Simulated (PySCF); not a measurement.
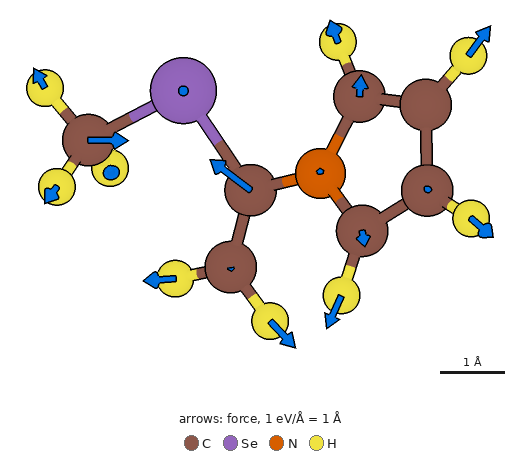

Starting geometry of C$_{7}$H$_{9}$NSe with the computed forces as blue arrows. Style: ball-and-stick. Shown at a tilt.

The start comes from GFN2-xTB.

Level of theory: PySCF 2.14.0, density-fitted response routines, PBE0-D3(BJ)/def2-SVP geometry optimisation, gas phase. 

Question: What follows when this structure is relaxed?

Answer: It isn't relaxed: the largest force vector, on a C atom, is 0.90 eV/Å. The final displacements have little in common with the starting forces (cosine between the two patterns 0.06). After 9 geometry steps the energy has fallen by 3.02 kcal/mol. The atom that moves furthest after the best rigid fit is the Se atom (0.58 Å). By element the largest moves are Se 0.58 Å, H 0.37 Å, C 0.16 Å, N 0.08 Å. Among the contacts that change: C–Se 1.931 → 1.907 Å, C–H 1.072 → 1.088 Å, C–N 1.389 → 1.405 Å, C–C 1.413 → 1.424 Å. Among the angles between lasting bonds that change: C–C–Se 123.2° → 125.7°, C–Se–C 101.0° → 98.8°.

Run time: the PBE0-D3(BJ)/def2-SVP geometry optimisation behind this (18 atoms in its input) took 10 min of wall time on one thread (processor not recorded).
